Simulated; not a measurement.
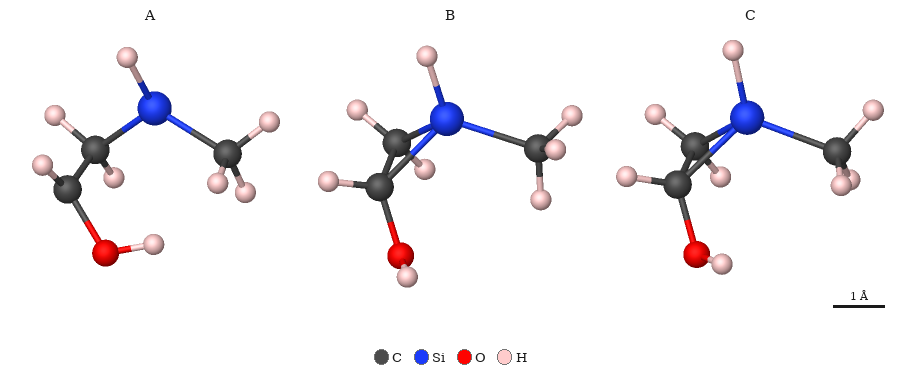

3 geometries from one relaxation of C$_{3}$H$_{8}$OSi, in shuffled order. A ball-and-stick model, seen at a tilt.

The run was meant to prepare an end point of a later path (torsion) calculation, from a guessed geometry; whether the relaxed structure still is that end point isn't judged here.

Method: RKS PBE0-D4/6-31G. (no spin polarisation; force threshold 0.015 eV/Å; at most 40 steps)

Question: Put them in the order of the run, from the start to the converged end.

Answer: A, C, B. They are steps 0, 7, 19, at +2.127 eV, +0.076 eV relative to the last. The atom that moves furthest after the best rigid fit is an H atom (1.21 Å). By element the largest moves are H 1.21 Å, Si 0.56 Å, O 0.39 Å, C 0.24 Å. Among the contacts that change: C–Si 2.353 → 1.925 Å, C–Si 1.749 → 1.906 Å, C–Si 1.791 → 1.897 Å, C–H 1.159 → 1.094 Å. Among the angles between lasting bonds that change: Si–C–C 93.3° → 67.3°, H–C–H 105.0° → 113.4°, C–C–H 110.3° → 117.4°. The energy falls by 2.127 eV in 19 geometry steps. The largest force component goes from 5.8 to 0.0063 eV/Å. Cost: 76 s on 1 thread of AMD EPYC 7R13 Processor (Zen 3), with other jobs on the host, peak memory 0.16 GiB.
